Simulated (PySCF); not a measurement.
**H12P4Pd (SMILES [PH3]->[Pd](<-[PH3])(<-[PH3])<-[PH3]): density, localisation and related maps**

```xyz
17

Pd   -0.0148   -0.0022    0.0029
P    -0.0162   -0.0129    2.3476
H     0.6299    1.0084    3.1086
H     0.5470   -1.0756    3.1179
H    -1.2174    0.0383    3.1182
P     2.1999   -0.0099   -0.7572
H     3.0855   -1.1102   -0.5451
H     3.1557    0.9637   -0.3349
H     2.5353    0.1181   -2.1390
P    -1.1037    1.9263   -0.7601
H    -0.6338    3.2391   -0.4523
H    -2.4577    2.2255   -0.4197
H    -1.2862    2.2105   -2.1474
P    -1.0980   -1.9109   -0.8187
H    -0.6156   -3.2318   -0.5689
H    -1.2926   -2.1415   -2.2143
H    -2.4460   -2.2355   -0.4776
```

Geometry: PBE0-D3(BJ)/def2-SVP; core potentials replace the inner electrons of Pd.

Theory: PySCF 2.14.0, CAM-B3LYP/def2-SVPD, SCF density, gas phase, scalar-relativistic core potentials on the heavy atoms.

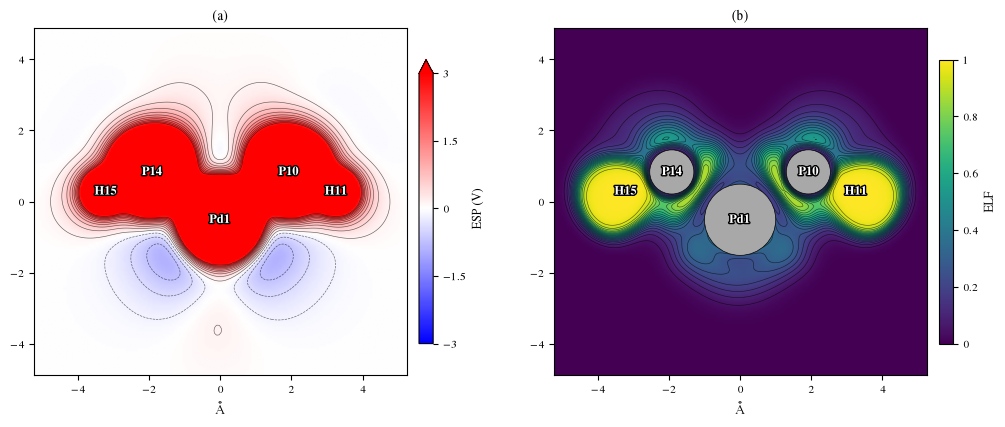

Figure 1. (a) electrostatic potential; (b) electron localisation function on the plane of atoms P10, Pd1 and P14. Grey discs cover the atomic cores in the ELF map.

### Describe what can be read from this map.

The section cuts through Pd, P and H sites. P–Pd (2.34 Å): the ELF peaks at about 0.85 in the valence shell of P, 0.9 Å from its nucleus, and is about 0.25 at the midpoint. P–H (1.43 Å): the ELF climbs to about 1 towards the hydrogen, as it does in any bond to H. In this plane, outside the dense part of the molecule, the potential is most negative (−0.9 V) near Pd1.

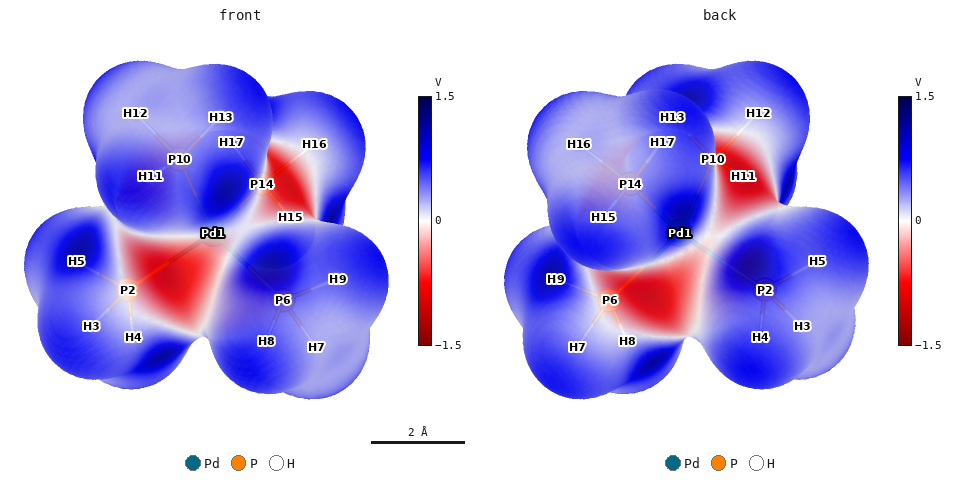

Figure 2. The molecular electrostatic potential painted on the density surface at 0.004 e/bohr³, seen from the front and from behind; red is negative and blue positive.

### Which sites attract a positive test charge, and which a negative one?

A positive charge is drawn to the negative regions and a negative charge to the positive ones. The most negative region (about −0.9 V, or −21 kcal/mol for a unit charge) lies over Pd1, the most positive (about +1.1 V, or +25 kcal/mol for a unit charge) over P2, P6, P10 and P14.

### How polar is the molecule by this calculation?

Its dipole moment is zero.

The TDDFT CAM-B3LYP/def2-SVPD run behind this (17 atoms in its input) took 94 s (wall time) on one thread of Intel Xeon Platinum 8259CL, with a peak memory of 1.3 GiB. The host was shared, so the time is rough.
